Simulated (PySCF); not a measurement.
Run report: CH6O2Si, excited-state calculation

- system: CH6O2Si
- method: CIS/cc-pVDZ, RHF (PySCF 2.14.0)

The geometry comes from this level: PBE0-D4/def2-TZVP.

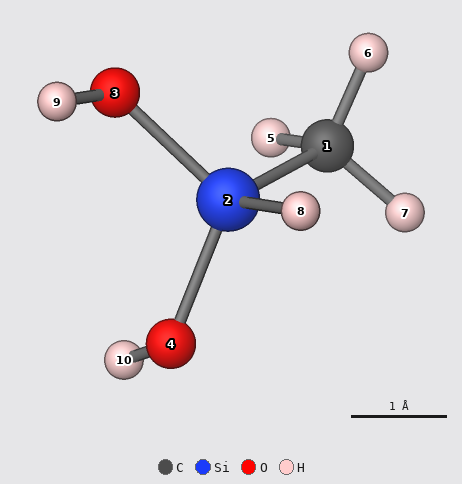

Figure 1. The input geometry (ball-and-stick view, seen at a tilt; atoms are numbered from 1 in the order of the input).

Input (calc.py):
```python
from pyscf import gto, scf, tdscf

system = gto.Mole()
system.atom = '''
C   -1.293000   0.347800  -0.146400
Si   0.517500   0.180000   0.206800
O    0.650400  -1.156000   1.160800
O    1.425000   0.058500  -1.161600
H   -1.681100  -0.549800  -0.635600
H   -1.853400   0.489100   0.780800
H   -1.484400   1.203800  -0.797400
H    1.088600   1.369900   0.884700
H    1.521500  -1.366900   1.499800
H    1.192100  -0.627600  -1.788900
'''
system.max_memory = 1860
system.basis = 'cc-pvdz'
system.verbose = 3
system.spin = 0
system.build()

calc0 = scf.RHF(system)
calc0.conv_tol = 1e-10
calc0.kernel()
if not calc0.converged:
    calc0 = calc0.newton().run(calc0.mo_coeff, calc0.mo_occ)

e_tot = calc0.e_tot
print(f'total energy: {e_tot:.8f} hartree')

td = calc0.TDA()
td.nstates = 8
td.kernel()
td.analyze()
roots = td.e * 27.211386
osc = td.oscillator_strength()
print('state   eV      nm      f')
for i, (w, f) in enumerate(zip(roots, osc), 1):
    print('%3d %9.4f %8.1f %9.5f' % (i, w, 1239.842 / w, f))
```

Hardware: 1 thread of Arm Neoverse V1, 24 GiB of memory available, shared host.

Launched with:
```bash
OMP_NUM_THREADS=1 python calc.py
```

Output:
```
converged SCF energy = -480.126264414783
total energy: -480.12626441 hartree
Excitation energies (eV)
[ 9.87527162 10.09271633 10.65520482 10.81653533 11.01956996 11.32432156
 11.67245829 12.31198188]

** Singlet excitation energies and oscillator strengths **
state   eV      nm      f
  1    9.8753    125.6   0.01655
  2   10.0927    122.8   0.05717
  3   10.6552    116.4   0.02106
  4   10.8165    114.6   0.10105
  5   11.0196    112.5   0.22353
  6   11.3243    109.5   0.00895
  7   11.6725    106.2   0.09928
  8   12.3120    100.7   0.11699
```

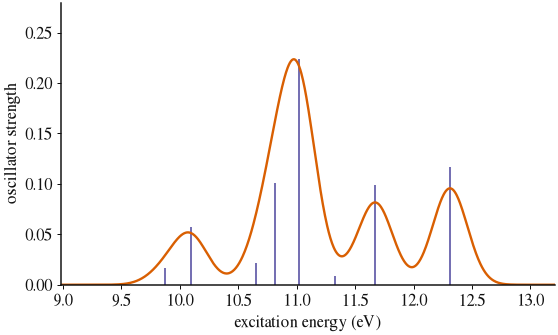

Figure 2. Computed excitations as sticks (degenerate states added up, dark ones marked on the axis), with a Gaussian envelope of 0.35 eV full width at half maximum, scaled to the tallest. Of the 8 states the lowest lies at 9.88 eV (f = 0.017); the strongest line is at 11.02 eV, or 113 nm (f = 0.224).

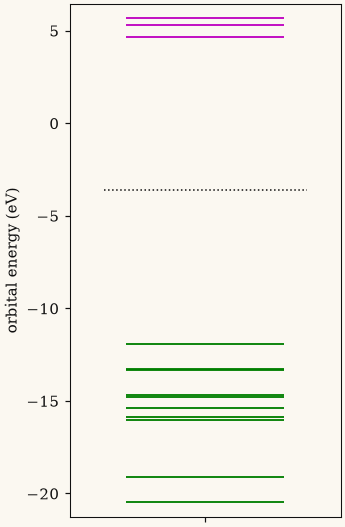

Figure 3. Orbital energies near the frontier (SCF reference); the dotted line parts filled from empty levels, and levels within 0.02 eV of each other stand side by side. Highest filled −11.91 eV, lowest empty 4.66 eV, 16.57 eV apart.

Key numbers:

| quantity | value |
| --- | --- |
| outcome | converged |
| total energy | −480.126264 hartree |
| basis functions | 90 |
| HOMO of the SCF reference | −11.91 eV |
| LUMO of the SCF reference | 4.66 eV |
| lowest excitation | 9.88 eV |
| wall time | 15 s |
| peak memory | 0.2 GiB |
